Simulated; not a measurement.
**Single-point calculation, with input and output: ZnSe₂**

ZnSe₂ (R-3m, 3 atoms in the cell), computed with DFT PBE, scalar-relativistic, plane waves, PAW, no spin polarisation.

The structure was made by swapping elements on the sites of another compound; it need not be a known phase. It belongs to a series of runs on one base structure; here: cadmium chloride type (R-3m, No. 166).

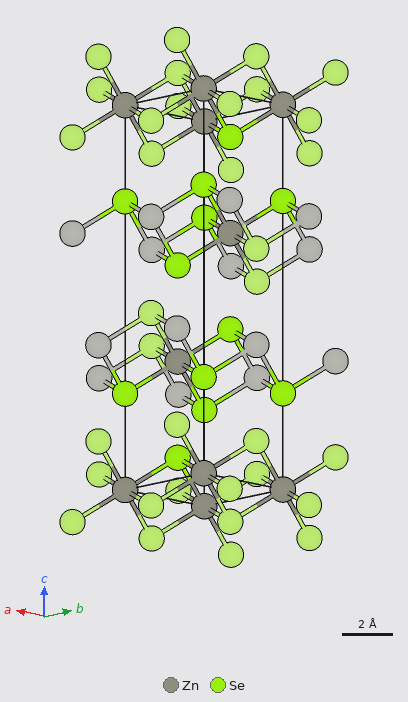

Figure 1. The structure as given in the input (ball-and-stick view of the cell 3 times as large as that of the calculation, set on its symmetry axes, seen at an oblique angle; neighbours outside the cell are drawn fainter). Near neighbours in the crystal (not all of them lie inside the picture): Zn has 6 Se at 2.55 Å; Se has 3 Zn at 2.55 Å.

Input file
```yaml
crystal:
  lattice:
    - [1.8469569048, 1.0663410662, 5.5782823278]
    - [-1.8469569048, 1.0663410662, 5.5782823278]
    - [0.0, -2.1326821323, 5.5782823278]
  atoms:
    - { symbol: Zn, position: [0.0, 0.0, 0.0] }
    - { symbol: Se, position: [0.75, 0.75, 0.75] }
    - { symbol: Se, position: [0.25, 0.25, 0.25] }
basis:
  ecutwfc: 420
kpoints:
  mp_grid: { grid: [6, 6, 6] }
hamiltonian:
  xc: pbe
scf:
  occupations: { method: gaussian, width: 0.1 }
  lower_state_search: "off"
output:
  forces: true
  stress: true
  eigenvalues: true
```

Run on 1 thread of Arm Neoverse V1, 24 GiB of memory available, shared host.

Launched with:
```bash
dft run input.yaml --threads 1 --pin off --max-ram 2560MiB --backend cpu --events-out ev --progress --plain --runs-dir out
```

The program's output
```
basis.fft_grid_basis auto: the FFT boxes are laid along the combinations [[1, 0, -1], [0, 1, -1], [0, 0, 1]] of the cell's own vectors, 3.694, 3.694 and 5.972 Å long. The dense box has 25×25×40 points. Along the cell's own vectors, as sized, it would have 40×40×40, 2.56 times as many. Of the 12 symmetry operations that the crystal satisfies within crystal.symmetry.tolerance (time reversal apart; of a slab, those that keep its plane) the dense box along the cell's own vectors carries 12, and the one as laid loses 8 of those. basis.fft_grid_basis: typed keeps the cell's own vectors: state it where this run's energies or levels are differenced outside the engine with another run's, or held beside a run that keeps those vectors.
Engine: dft, aarch64-unknown-linux-gnu
Pseudopotentials: kind: paw
Pseudopotential: Zn, paw, valence charge 12, recommended cutoff 420 eV (normal), Zn.paw
Pseudopotential: Se, paw, valence charge 16, recommended cutoff 420 eV (normal), Se.paw
Functional definition: PBE
  parameter kappa = 0.804
  parameter beta = 0.06672455060314922
  exchange = pbe_x(kappa = kappa, mu = beta*pi^2/3)
  correlation = pbe_c(beta = beta)
Crystal: 3 atoms, lattice volume = 65.918 Å³
Basis set: ecut = 420 eV, 1273 PW (Γ), FFT grids on a1−a3, a2−a3, a3, exchange–correlation on 50×50×80 points (8 copies of the dense FFT grid, shifted against one another)
Bands: 27, of which v1, the nominal top of the filled ones, is band 22 counted from 1 (21 counted from 0)
Symmetry: 12 space group operations
Space group: R-3m (ITA 166), of the structure as read, at distance tolerance 4.0e-5 Å
k-points: 32 of 216
Non-local potential: Zn, projectors of the file, l = 0: 2, l = 1: 2, l = 2: 3, l = 3: 1
Non-local potential: Se, projectors of the file, l = 0: 2, l = 1: 2, l = 2: 3, l = 3: 1
PAW form: soft (Blöchl's): semilocal exchange-correlation on the pseudo side does not see the compensation charge
PAW one-centre angular grid: Zn, 590 points (default); XC on 64 Gauss nodes
PAW one-centre angular grid: Se, 590 points (default); XC on 64 Gauss nodes
Initial density: superposition of atomic densities (neutral atoms: chi_scale 0, normalization atom), corrected by the library's trained network
Initial wavefunctions: pseudopotential atomic-orbital guess
Functional: x = pbe(κ = 0.804, μ = 0.2195149727645171), c = pbe(β = 0.06672455060314922)
SCF iter   1: F=—  HF=-14257.177785 eV  |F-HF|=—  |Δ(HF+E_count)|=         —  Δρ=1.92e-3  dr2=1.70e-3  ethr=1.77e-3  ⟨swp⟩=5.4  Hψ=3720  notcnv=0
preconditioner: auto → LDOS  [insulator: Δε(μ)=0.129 eV  Ē_g=11.113 eV  σ=0.100 eV  W_gap=0.64  n_scr=22 (ndim 8)  ℏωp=22.4 eV  f_vac=0.034  D(μ)=2.08/eV (n_scr^D=16)  ε∞_Penn≈5.1  β→1.0]
SCF iter   2: F=—  HF=-14257.177851 eV  |F-HF|=—  |Δ(HF+E_count)|=   6.67e-5  Δρ=1.11e-3  dr2=6.50e-4  ethr=3.86e-6  ⟨swp⟩=2.0  Hψ=1782  notcnv=0
SCF iter   3: F=—  HF=-14257.177627 eV  |F-HF|=—  |Δ(HF+E_count)|=   2.25e-4  Δρ=6.87e-4  dr2=1.83e-4  ethr=1.48e-6  ⟨swp⟩=2.7  Hψ=1654  notcnv=0  defer=1
SCF iter   4: F=—  HF=-14257.177560 eV  |F-HF|=—  |Δ(HF+E_count)|=   6.68e-5  Δρ=2.02e-4  dr2=1.74e-5  ethr=4.16e-7  ⟨swp⟩=2.0  Hψ=1032  notcnv=0  defer=1
SCF iter   5: F=—  HF=-14257.177547 eV  |F-HF|=—  |Δ(HF+E_count)|=   1.33e-5  Δρ=6.13e-5  dr2=1.38e-6  ethr=3.96e-8  ⟨swp⟩=2.4  Hψ=1574  notcnv=0  defer=1
SCF iter   6: F=-14257.177547 eV  HF=-14257.177547 eV  |F-HF|=1.29e-8  |Δ(HF+E_count)|=   2.18e-7  Δρ=1.11e-5  dr2=3.12e-8  ethr=2.27e-10  ⟨swp⟩=3.8  Hψ=3504  notcnv=0
SCF 1 converged in 6 iterations: F = -14257.177547 eV  dr2 = 3.12e-8
  greatest PAW one-centre occupation: 1.000 electrons in one spin orbital (limit 2), on the Se atom at site 2 (counted from 0), in its partial waves of l = 2
```

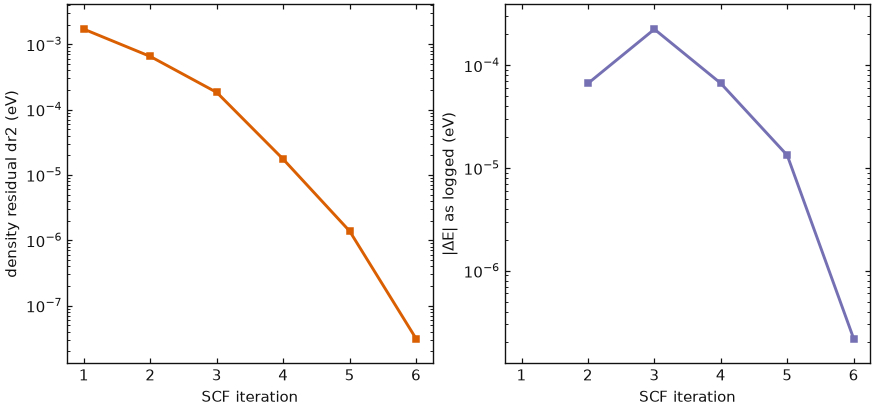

Figure 2. Convergence of the self-consistent field: density residual dr2 and size of the energy change against the SCF iteration. The residual falls at every step.

```
SCF converged after 6 iterations
Free energy (F): -14257.177547 eV
Harris-Foulkes:  -14257.177547 eV  (|F-HF|=1.29e-8)
Internal energy: -14257.166899 eV  (E = F + TS)
E sigma→0 (E₀):  -14257.172223 eV
Entropy (-TS):   -0.010647 eV (-3.549 meV/atom)
Fermi energy:    7.911049 eV
--- Per-component energies (eV) ---
  E_band       = -743.210347
  E_kinetic    = 365.512072
  E_local      = -6608.057882  (includes V_loc(G=0)·N_el)
  E_nonlocal   = -577.861256
  E_hartree    = 3140.938808
  E_xc         = -344.402906
  E_vxc        = -246.762276  (∫ρ·V_xc dr)
  E_paw        = -5649.635687  (= ΣΔE_a)
  E_vpaw       = 42.093140  (= ΣTr[D̂ρ^β])
  E_aug_tail   = -0.001564  (compensation charges beyond the density's cutoff)
  E_ewald      = -4583.658484
  E_smearing   = -0.010647  (= −TS)
  E_closure    = -0.000000  (closes the sum)
  Σ components = -14257.177547   (vs F -14257.177547, Δ=0.00e0)
--- Forces (eV/Å), atoms counted from 1 ---
  atom   1  Zn    -0.00000000    -0.00000000     0.00000000
  atom   2  Se    -0.00000000     0.00000000     0.62592934
  atom   3  Se     0.00000000    -0.00000000    -0.62592934
  max |Σ_I F_I| component: 4.63e-18 eV/Å
--- Stress (GPa, compression-positive) ---
        1.217141      -0.000000       0.000000
       -0.000000       1.217141      -0.000000
        0.000000      -0.000000      -0.462602
  P = ⅓ Tr σ = 0.6572 GPa (6.572 kbar)
--- Band table (eV; the first three rows and the last of 32) ---
  k-point 0: bands = ["-39.5673", "-39.5671", "-39.5589", "-39.5589", "-39.5575", "-39.5575", "-39.5273", "-39.5273", "-39.5272", "-39.5272", "-6.0896", "-4.1955", "0.9378", "0.9378", "0.9533", "1.2641", "1.2641", "3.0932", "7.9781", "7.9781", "8.0138", "8.0138", "8.7935", "11.6053", "12.4337", "14.5205", "14.5205"]
  k-point 1: bands = ["-39.5672", "-39.5670", "-39.5588", "-39.5588", "-39.5577", "-39.5576", "-39.5272", "-39.5272", "-39.5270", "-39.5270", "-5.8229", "-4.1521", "0.9711", "0.9781", "1.0685", "1.2487", "1.2628", "3.2992", "6.1040", "6.8913", "7.2983", "8.0439", "8.5091", "12.5197", "13.5510", "14.7481", "15.3606"]
  k-point 2: bands = ["-39.5669", "-39.5668", "-39.5587", "-39.5586", "-39.5581", "-39.5579", "-39.5272", "-39.5272", "-39.5266", "-39.5266", "-5.1359", "-4.1283", "1.0104", "1.0381", "1.1898", "1.2971", "1.3016", "3.4560", "4.4682", "5.3020", "6.5054", "7.5884", "7.7394", "11.7688", "14.0114", "16.2296", "16.6863"]
  k-point 31: bands = ["-39.5672", "-39.5672", "-39.5582", "-39.5582", "-39.5581", "-39.5581", "-39.5272", "-39.5272", "-39.5272", "-39.5272", "-5.6590", "-4.9143", "0.9428", "0.9428", "1.1281", "1.2643", "1.2643", "4.8228", "5.9563", "7.6621", "7.6621", "8.2743", "8.2743", "12.9352", "13.0233", "14.9612", "14.9612"]
```

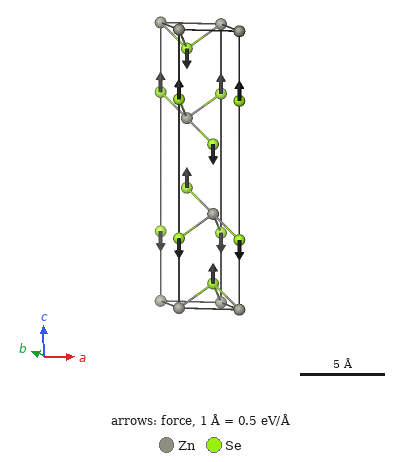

Figure 3. Forces on the atoms as black arrows (ball-and-stick view of the cell 3 times as large as that of the calculation, set on its symmetry axes, seen slightly off an axis). The largest act on Se2, Se3 (0.63 eV/Å). Atoms are counted from 1 in the order of the input and aren't labelled in the picture. The geometry is not a stationary point of this energy.

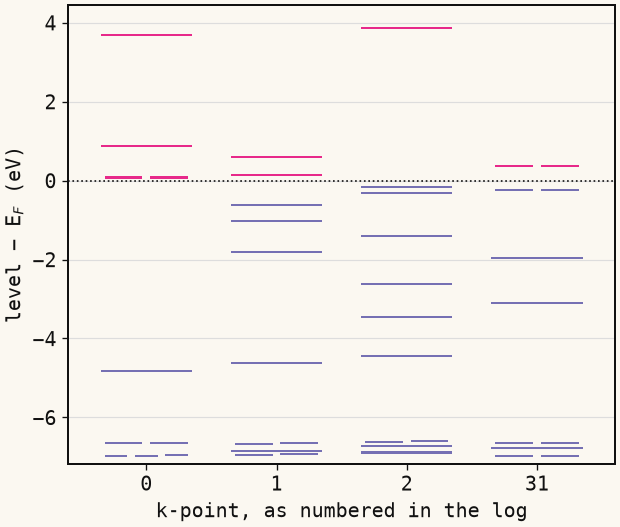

Figure 4. Kohn–Sham levels near the Fermi level (dotted) at the few k-points that the log prints; levels within 0.02 eV of each other stand side by side. The system is metallic on the full mesh.

Results in brief

| quantity | value |
| --- | --- |
| outcome | converged |
| space group (tolerance 0.01 Å) | R-3m (166) |
| electrons treated | 44 |
| free energy | −14257.1775 eV |
| Fermi energy | 7.911 eV |
| gap on the k-point mesh | none (metallic) |
| pressure | 0.66 GPa |
| largest force (length of the vector) | 0.626 eV/Å |
| wall time | 2.9 s |
| peak memory | 0.34 GiB |
